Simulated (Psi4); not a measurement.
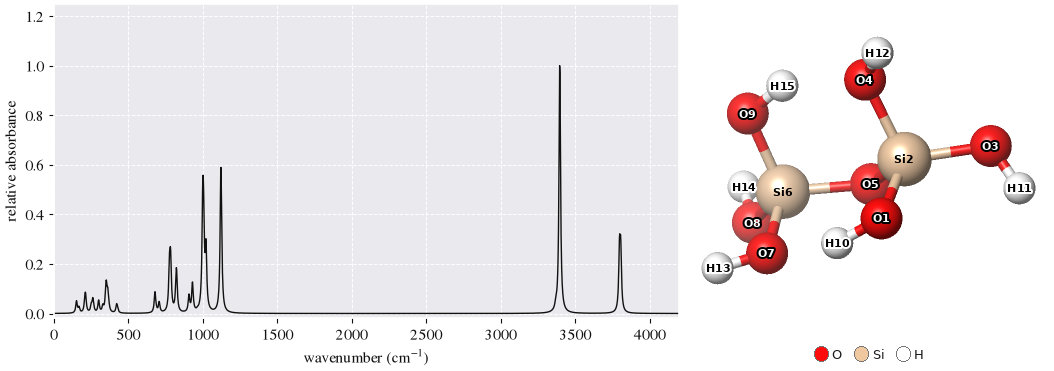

Infrared spectrum of Si₂H₆O₇, SMILES O[Si](O)(O)O[Si](O)(O)O. Unscaled harmonic wavenumbers and double-harmonic intensities, SVWN-RPA/def2-SVP, Psi4, at a geometry relaxed at this level, isolated molecule. Modes within 2 cm⁻¹ of each other count as one line, with their intensities summed. Lorentzian lines of 12 cm⁻¹ full width. Close modes add up in the curve.

Question: Which is the highest mode?

Answer: 3805.7 cm⁻¹ (248.8 km/mol).

Question: Which lines are the most intense?

Answer: 3396.6 cm⁻¹ (1104.0 km/mol), 1122.1 cm⁻¹ (646.2 km/mol) and 1000.4 cm⁻¹ (429.6 km/mol).

Question: List the modes.

Answer:
| cm⁻¹ | km/mol |
| --- | --- |
| 70.8 | 0.1 |
| 152.9 | 52.0 |
| 156.2 | 0.1 |
| 169.4 | 23.5 |
| 209.1 | 43.1 |
| 213.9 | 61.3 |
| 251.7 | 28.9 |
| 262.2 | 52.9 |
| 267.4 | 10.9 |
| 301.5 | 53.1 |
| 329.7 | 26.6 |
| 349.2 | 49.3 |
| 353.1 | 87.4 |
| 362.6 | 72.6 |
| 369.2 | 17.9 |
| 422.3 | 35.8 |
| 429.0 | 11.6 |
| 679.6 | 89.5 |
| 687.9 | 6.1 |
| 707.7 | 45.6 |
| 776.8 | 178.1 |
| 784.3 (×2) | 211.9 |
| 821.0 | 76.1 |
| 824.7 | 132.0 |
| 907.9 | 73.2 |
| 931.3 | 128.3 |
| 965.1 | 4.6 |
| 1000.4 | 429.6 |
| 1006.3 | 281.3 |
| 1021.9 | 258.0 |
| 1122.1 | 646.2 |
| 1129.9 | 22.6 |
| 3369.8 | 21.6 |
| 3396.6 | 1104.0 |
| 3797.6 (×2) | 253.1 |
| 3805.7 (×2) | 248.8 |

Note: double-zeta basis; one conformer of a flexible molecule.

Time and hardware: the Psi4 run behind this (15 atoms in its input) took 11 min (wall time) on one thread of Intel Xeon 6975P-C (Granite Rapids). Command: `psi4 -n 1 calc.dat calc.out`. The host was shared, so the time is rough.
